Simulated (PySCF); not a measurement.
# AuBr (bromogold) at 3 levels

Wanted: a comparison of 3 runs (HF/def2-TZVPD, wB97-D4/def2-TZVP) of AuBr (bromogold). 

The calculation is run with PySCF 2.14.0.

2 further runs of the same task are left out: 1 for a known fault of the program, 1 that didn't finish.

**1. Starting point**

The species is AuBr (2 atoms), meant as a singlet with charge 0. SMILES: `[Br][Au]`. The coordinates come from a PBE0-D4/def2-TZVP relaxation.

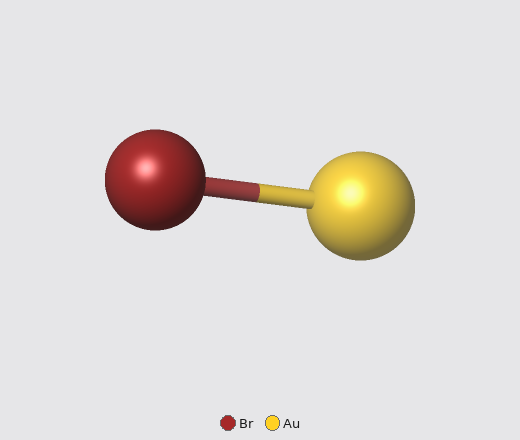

The structure, seen from a chosen angle (bromine red, gold amber).

**2. The stability of the SCF solution at HF/def2-TZVPD (core potential) (run 1)**

input.py

```python
from pyscf import gto

molecule = gto.M(
    atom='''
Br     1.918261    -0.727356     0.956768
Au    -1.862703     0.613594    -0.949020
''',
    verbose=3,
    basis='def2-tzvpd',
    unit='bohr',
    spin=0,
    ecp={'Au': 'def2-svp'},
    charge=0,
    max_memory=1860,
)

calc0 = molecule.RHF()
calc0.max_cycle = 100
calc0 = calc0.newton()
calc0.kernel()

energy = calc0.e_tot
print(f'total energy: {energy:.8f} hartree')
mo_i, mo_e, stable_i, stable_e = calc0.stability(internal=True, external=True, return_status=True)
print('stable: internal', stable_i, 'external', stable_e)
```

On the command line:

```
OMP_NUM_THREADS=1 python input.py
```

Output:

```text
converged SCF energy = -2707.24486614921
total energy: -2707.24486615 hartree
<class 'pyscf.soscf.newton_ah.SecondOrderRHF'> wavefunction is stable in the internal stability analysis
<class 'pyscf.soscf.newton_ah.SecondOrderRHF'> wavefunction is stable in the real -> complex stability analysis
<class 'pyscf.soscf.newton_ah.SecondOrderRHF'> wavefunction is stable in the RHF/RKS -> UHF/UKS stability analysis
stable: internal True external True
```

Wall time 11 s (1 thread of Intel Xeon Platinum 8488C (Sapphire Rapids), shared host); peak memory 0.21 GiB.

**3. A stability test at HF/def2-TZVPD (density fitting, core potential) (run 2)**

input.py

```python
# [Br][Au]
from pyscf import gto

mol = gto.M(
    atom='''
Br     1.918261    -0.727356     0.956768
Au    -1.862703     0.613594    -0.949020
''',
    ecp={'Au': 'def2-svp'},
    spin=0,
    verbose=3,
    charge=0,
    max_memory=1860,
    unit='bohr',
    basis='def2-tzvpd',
)

mf = mol.RHF()
mf = mf.density_fit()
mf.max_cycle = 100
mf = mf.newton()
mf.kernel()

etot = mf.e_tot
print('E = %.10f Eh' % etot)
mo_i, mo_e, stable_i, stable_e = mf.stability(internal=True, external=True, return_status=True)
print('stable: internal', stable_i, 'external', stable_e)
```

On the command line:

```
OMP_NUM_THREADS=1 python input.py
```

Output:

```text
converged SCF energy = -2707.24479611617
E = -2707.2447961162 Eh
<class 'pyscf.soscf.newton_ah.SecondOrderDFRHF'> wavefunction is stable in the internal stability analysis
<class 'pyscf.soscf.newton_ah.SecondOrderDFRHF'> wavefunction is stable in the real -> complex stability analysis
<class 'pyscf.soscf.newton_ah.SecondOrderDFRHF'> wavefunction is stable in the RHF/RKS -> UHF/UKS stability analysis
stable: internal True external True
```

Wall time 17 s (1 thread of Intel Xeon Platinum 8488C (Sapphire Rapids), shared host); peak memory 0.18 GiB.

**4. Localised orbitals at wB97-D4/def2-TZVP (density fitting with def2-universal-jkfit, core potential) (run 3)**

mol.xyz

```xyz
2
AuBr
Br     1.015100    -0.384900     0.506300
Au    -0.985700     0.324700    -0.502200
```

run.py

```python
import numpy
from pyscf import gto, dft, lo

mol = gto.Mole()
mol.atom = 'mol.xyz'
mol.ecp = {'Au': 'def2-svp'}
mol.max_memory = 1860
mol.verbose = 4
mol.basis = 'def2-tzvp'
mol.build()

calc0 = dft.RKS(mol)
calc0.xc = 'wb97'
calc0 = calc0.density_fit(auxbasis='def2-universal-jkfit')
calc0.disp = 'd4'
calc0.kernel()
if not calc0.converged:
    calc0 = calc0.newton().run(calc0.mo_coeff, calc0.mo_occ)

etot = calc0.e_tot
print(f'total energy: {etot:.8f} hartree')
occ = calc0.mo_coeff[:, 0:mol.nelec[0]]
loc = lo.ibo.ibo(mol, occ)
r1 = numpy.einsum('xij,ip,jp->px', mol.intor('int1e_r'), loc, loc)
spread = numpy.einsum('ij,ip,jp->p', mol.intor('int1e_r2'), loc, loc) - (r1 ** 2).sum(1)
centres = r1 * 0.529177
print('orbital  centre (A)  spread (bohr^2)')
for i, (c, s) in enumerate(zip(centres, spread), 1):
    print('%3d %9.4f %9.4f %9.4f %9.4f' % (i, *c, s))
```

On the command line:

```
OMP_NUM_THREADS=1 python run.py
```

Output:

```text
PySCF version 2.14.0

[... 77 lines left out ...]
converged SCF energy = -2710.07457887913
total energy: -2710.07457888 hartree
[... 1 line left out ...]
WARN: ECP/PP is used. MINAO is not a good reference AO basis in IAO.

 Iterative localization: IB/P4/2x2, 9 iter; Final gradient 6.72e-09
orbital  centre (A)  spread (bohr^2)
  1    1.1453   -0.3859    0.4362    1.4202
  2    1.0772   -0.3919    0.5312    0.7195
  3    0.9256   -0.3892    0.5460    1.2829
[... 23 lines of this table left out ...]
 27    1.0181   -0.4069    0.4887    0.8951
```

Run time: 8.7 s. Hardware: 1 thread of Intel Xeon Platinum 8488C (Sapphire Rapids), shared host; peak memory 0.28 GiB.

**5. The series**

```csv
run,level,integral approximation,task,energy (Eh),dipole moment (D),HOMO energy (eV),LUMO energy (eV),wall time
1,HF/def2-TZVPD (core potential),none,stability,-2707.244866,5.28,-10.19,-0.70,11 s
2,"HF/def2-TZVPD (density fitting, core potential)",auto,stability,-2707.244796,5.28,-10.19,-0.70,17 s
3,"wB97-D4/def2-TZVP (density fitting with def2-universal-jkfit, core potential)",def2-universal-jkfit,localise,-2710.074579,4.30,-10.08,-1.55,8.7 s
```

**6. Results**

| quantity | value |
| --- | --- |
| run 3: total energy | -2710.07458 Eh |
| run 3: dipole moment | 4.30 D |
| run 3: HOMO energy | -10.08 eV |
| run 3: LUMO energy | -1.55 eV |
| run 3: HOMO–LUMO gap | 8.53 eV |
| run 3: dispersion energy | -0.16 kJ/mol |

The dipole moment (its size) runs from 4.30 D (wB97-D4/def2-TZVP) to 5.28 D (HF/def2-TZVPD). The two ends differ in method and basis. The HOMO–LUMO gap runs from 8.53 eV (wB97-D4/def2-TZVP) to 9.48 eV (HF/def2-TZVPD). All runs together took 36 s, the longest 17 s.
